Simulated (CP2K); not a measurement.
**AlNH2ClF (SMILES [NH2][Al]([F])[Cl]) at AM1**

Aim: the energy change on altering one bond length of AlNH2ClF at AM1, from 2 runs. 

Program for the calculation: CP2K 2026.2.

1 further run of the same task is left out (set aside as unsound or not needed).

### 1 The structure to begin with

AlNH2ClF: 6 atoms, total charge 0, spin state singlet. As SMILES, `[NH2][Al]([F])[Cl]`. The coordinates come from a PBE0-D4/def2-TZVP relaxation.

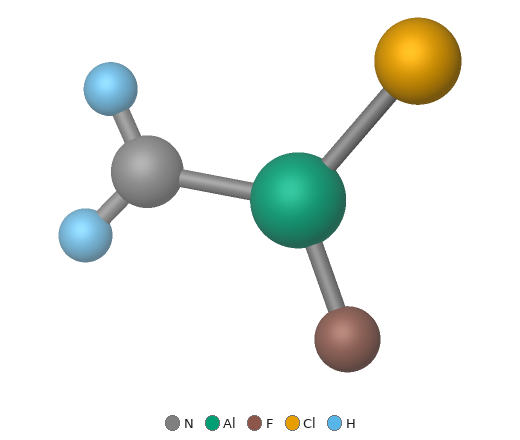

The structure, seen from a chosen angle (nitrogen grey, aluminium teal, fluorine brown, chlorine amber, hydrogen blue).

### 2 The energy at AM1

run.inp reads:

```
&GLOBAL
 PROJECT_NAME run
 RUN_TYPE ENERGY
 PRINT_LEVEL MEDIUM
&END

&FORCE_EVAL
 METHOD QS
 &DFT
  &QS
   METHOD AM1
   EPS_DEFAULT 1.0E-10
   &SE
    &COULOMB
     CUTOFF [angstrom] 50
     RC_RANGE [angstrom] 0
    &END
    &EXCHANGE
     CUTOFF [angstrom] 50
     RC_RANGE [angstrom] 0
    &END
   &END
  &END
  &POISSON
   PERIODIC NONE
   POISSON_SOLVER ANALYTIC
  &END
  &SCF
   SCF_GUESS ATOMIC
   EPS_SCF 1.0E-06
   MAX_SCF 100
   ADDED_MOS 2
   &DIAGONALIZATION
    ALGORITHM STANDARD
   &END
   &MIXING
    METHOD DIRECT_P_MIXING
    ALPHA 0.4
   &END
  &END
  &PRINT
   &MOMENTS
    PERIODIC F
    REFERENCE COM
    MAX_MOMENT 1
   &END
   &MO ON
    ENERGIES T
    OCCUPATION_NUMBERS T
    NDIGITS 6
    &EACH
     QS_SCF 0
    &END
    ADD_LAST NUMERIC
   &END
   &HIRSHFELD OFF
   &END
  &END
 &END
 &SUBSYS
  &CELL
   ABC 13.7 15.7 14.6
   PERIODIC NONE
  &END
  &COORD
   N     -0.112300     0.982600    -0.025800
   Al     0.152500    -0.739100     0.092300
   F      1.041800    -1.345500     1.331100
   Cl    -0.641100    -2.049400    -1.313600
   H      0.246300     1.661500     0.624800
   H     -0.645100     1.426000    -0.754900
  &END
  &TOPOLOGY
   &CENTER_COORDINATES
   &END
  &END
 &END
&END
```

Command:

```sh
$ OMP_NUM_THREADS=1 cp2k.psmp -i run.inp > run.out 2>&1
```

The log of the run (excerpt; [...] marks lines left out):

```text
CP2K| version string:                                       CP2K version 2026.2
[...]
 GLOBAL| Method name                                                        CP2K
[...]
 GLOBAL| Run type                                                         ENERGY
[...]
                             - Atoms:                                          6
[...]
                             - Spherical basis functions:                     18
[...]
 Number of electrons:                                                         24
[...]
     1 P_Mix/Diag. 0.40E+00    0.0     0.58849959       -38.1365507858 -3.81E+01
[...]
    16 DIIS/Diag.  0.47E-07    0.0     0.00000015       -42.1891334106 -2.25E-12
  *** SCF run converged in    16 steps ***
  Core-core repulsion energy [eV]:                           1146.68920690315417
  Core Hamiltonian energy [eV]:                             -1925.03620544780870
  Two-electron integral energy [eV]:                         -739.35541053214774
  Electronic energy [eV]:                                   -2294.71391071388280
  Total energy [eV]:                                        -1148.02470381072840
  Atomic reference energy [eV]:                              1141.05256767032188
  Heat of formation [kcal/mol]:                              -160.78129169502941
[...]
 SE_DIPOLE| Moment [Debye]          0.26782452      -2.77388956      -0.04843775
 SE_DIPOLE| Derivative [a.u.]       0.00000000       0.00000000       0.00000000
 ENERGY| Total FORCE_EVAL ( QS ) energy [hartree]            -42.189133410578968
[...]
```

Wall time 0.22 s (1 thread of Arm Neoverse V2, shared host).

### 3 The distorted shape at the same level

qs.inp reads:

```
&GLOBAL
  PROJECT qs
  RUN_TYPE ENERGY
  PRINT_LEVEL MEDIUM
&END GLOBAL

&FORCE_EVAL
  METHOD QS
  &DFT
    &QS
      METHOD AM1
      EPS_DEFAULT 1.0E-10
      &SE
        &COULOMB
          CUTOFF [angstrom] 50
          RC_RANGE [angstrom] 0
        &END COULOMB
        &EXCHANGE
          CUTOFF [angstrom] 50
          RC_RANGE [angstrom] 0
        &END EXCHANGE
      &END SE
    &END QS
    &POISSON
      PERIODIC NONE
      POISSON_SOLVER ANALYTIC
    &END POISSON
    &SCF
      SCF_GUESS ATOMIC
      EPS_SCF 1.0E-06
      MAX_SCF 100
      ADDED_MOS 2
      &DIAGONALIZATION
        ALGORITHM STANDARD
      &END DIAGONALIZATION
      &MIXING
        METHOD DIRECT_P_MIXING
        ALPHA 0.4
      &END MIXING
    &END SCF
    &PRINT
      &MOMENTS
        PERIODIC F
        REFERENCE COM
        MAX_MOMENT 1
      &END MOMENTS
      &MO ON
        ENERGIES T
        OCCUPATION_NUMBERS T
        NDIGITS 6
        &EACH
          QS_SCF 0
        &END EACH
        ADD_LAST NUMERIC
      &END MO
      &HIRSHFELD OFF
      &END HIRSHFELD
    &END PRINT
  &END DFT
  &SUBSYS
    &CELL
      ABC 13.7 16.1 14.6
      PERIODIC NONE
    &END CELL
    &COORD
      N     -0.291616     0.643119    -0.351130
      Al    -0.026816    -1.078581    -0.233030
      F      0.862484    -1.684981     1.005770
      Cl    -0.820416    -2.388881    -1.638930
      H      0.246300     1.661500     0.624800
      H     -0.824416     1.086519    -1.080230
    &END COORD
    &TOPOLOGY
      &CENTER_COORDINATES
      &END CENTER_COORDINATES
    &END TOPOLOGY
  &END SUBSYS
&END FORCE_EVAL
```

Command:

```sh
$ OMP_NUM_THREADS=1 cp2k.psmp -i qs.inp -o qs.out
```

The log of the run (excerpt; [...] marks lines left out):

```text
CP2K| version string:                                       CP2K version 2026.2
[...]
 GLOBAL| Method name                                                        CP2K
[...]
 GLOBAL| Run type                                                         ENERGY
[...]
                             - Atoms:                                          6
[...]
                             - Spherical basis functions:                     18
[...]
 Number of electrons:                                                         24
[...]
     1 P_Mix/Diag. 0.40E+00    0.0     0.59634715       -38.2996484048 -3.83E+01
[...]
    15 DIIS/Diag.  0.18E-06    0.0     0.00000055       -42.0861236701 -6.86E-12
  *** SCF run converged in    15 steps ***
  Core-core repulsion energy [eV]:                           1125.41230744274549
  Core Hamiltonian energy [eV]:                             -1920.99802369373265
  Two-electron integral energy [eV]:                         -699.27189993964987
  Electronic energy [eV]:                                   -2270.63397366355775
  Total energy [eV]:                                        -1145.22166622081204
  Atomic reference energy [eV]:                              1141.05256767032188
  Heat of formation [kcal/mol]:                               -96.14170415676840
[...]
 SE_DIPOLE| Moment [Debye]          0.04932304      -3.46421198      -0.48995585
 SE_DIPOLE| Derivative [a.u.]       0.00000000       0.00000000       0.00000000
 ENERGY| Total FORCE_EVAL ( QS ) energy [hartree]            -42.086123670071373
[...]
```

It took 0.24 s on 1 thread of Arm Neoverse V2, shared host.

### 4 What came out

Level: AM1.

| quantity | value |
| --- | --- |
| first shape: total energy | -42.18913 Eh |
| first shape: dipole moment | 2.79 D |
| first shape: HOMO energy | -10.55 eV |
| first shape: LUMO energy | -0.20 eV |
| first shape: HOMO–LUMO gap | 10.34 eV |
| first shape: heat of formation | -160.8 kcal/mol |
| distorted shape: total energy | -42.08612 Eh |
| distorted shape: dipole moment | 3.50 D |
| distorted shape: HOMO energy | -10.18 eV |
| distorted shape: LUMO energy | -0.45 eV |
| distorted shape: HOMO–LUMO gap | 9.73 eV |
| distorted shape: heat of formation | -96.1 kcal/mol |
| energy change with the N1–H5 bond stretched from 1.006 to 1.510 Å | 2.803 eV |

With the N1–H5 bond stretched from 1.006 to 1.510 Å the energy rises by 2.80 eV (270 kJ/mol). The first shape isn't relaxed at this level, so the change isn't measured from a minimum.
